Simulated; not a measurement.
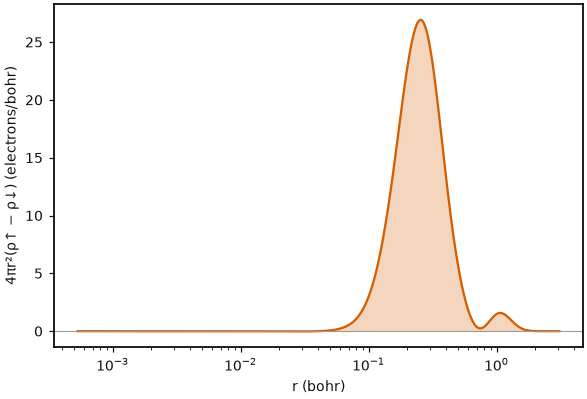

System: the Pu⁴⁰⁺ ion, configuration [Kr] 4d10 4f7 6f1 (high spin). Method: scalar-relativistic Kohn-Sham, SCAN, spin-polarised, spherical densities, finite nucleus; computed with the in-house radial solver.

The plot shows the radial spin density.

What does the plot show?

The curve integrates to 8 unpaired electrons, held by 4f (+7) and 6f (+1). Its largest value, 26.9 electrons/bohr, lies near r = 0.25 bohr. Regions of the opposite sign are negligible.

Time and hardware: the run behind this took 0.22 s of wall time on one thread (processor not recorded).
